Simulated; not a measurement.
# Plane spacings at the Al(111) surface

A slab of four planes of Al, cut to show its Al(111) face. The atoms were relaxed with r²SCAN. Deeper planes are drawn paler.

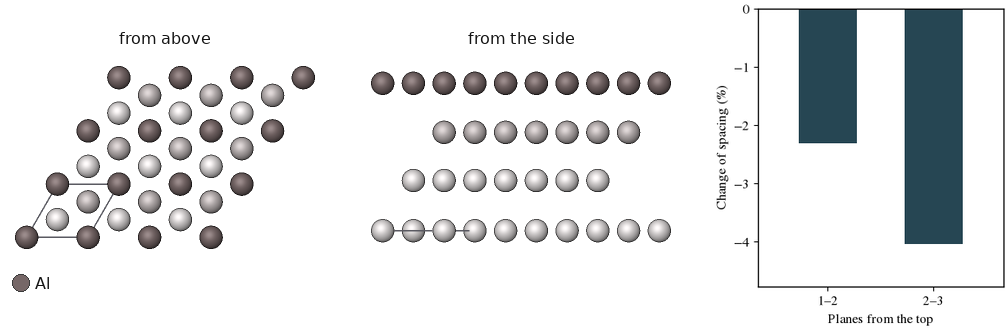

Before relaxing, all planes stood 2.338 Å apart, as in the crystal. The two lowest planes were held in place. The outermost spacing shrinks to 2.284 Å, by 2.3 %, and the one below it shrinks by 4.0 %. A surface atom has nine nearest neighbours, an atom inside the crystal twelve. On many metal surfaces this lack draws the outermost plane inward. The slab is thin and keeps the crystal's measured lattice constant in the plane, not the one that r²SCAN would give, so the percentages describe this slab better than a thick crystal.

Run time: 19 s on 4 threads of Arm Neoverse N1, shared host (relaxation of atoms, r2SCAN, Al, 4 atoms, k-mesh 12×12×1, cutoff 500 eV).
